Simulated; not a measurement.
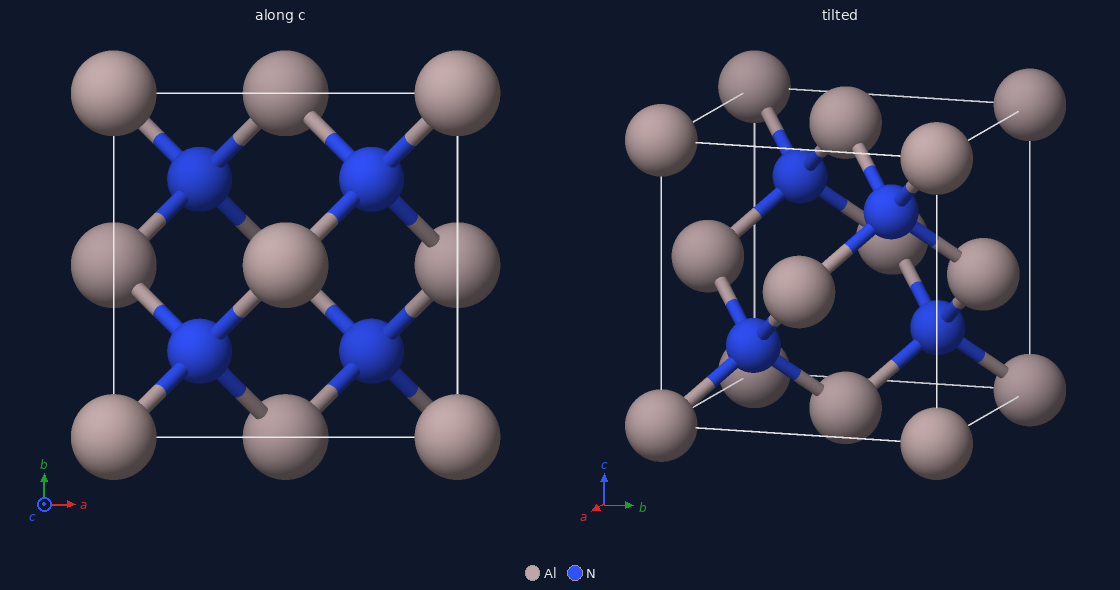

Shown here is a ball-and-stick view of the crystal, taken along the c axis and slightly off an axis. Lines trace the edges of the conventional unit cell.

AlN, space group F-43m (No. 216), a = 4.28 Å, b = 4.28 Å, c = 4.28 Å, α = 90.00°, β = 90.00°, γ = 90.00°.

All computed values are from the program, DFT, r2SCAN, plane waves, PAW. Settings: a kinetic-energy cutoff of 500 eV, k-points about 0.32 Å⁻¹ apart, no spin polarisation.

What is the band gap, if any?

Answer. An insulator at this level, with a gap of 3.99 eV, indirect; the smallest direct gap is 5.42 eV.

What is the optical dielectric constant?

Answer. ε∞ averages 4.2.

It derives from a structure type filled with these elements by a generator (whether the compound takes this form wasn't checked). The cell was then strained or its atoms displaced on purpose. An electronic-structure calculation with the program was run on it.

Cost: the run behind this (2 atoms in its input) took 11 s on 2 threads of AMD EPYC 7R13 (Zen 3), with a peak memory of 0.74 GiB. The host was shared with other jobs. The program was a development build.
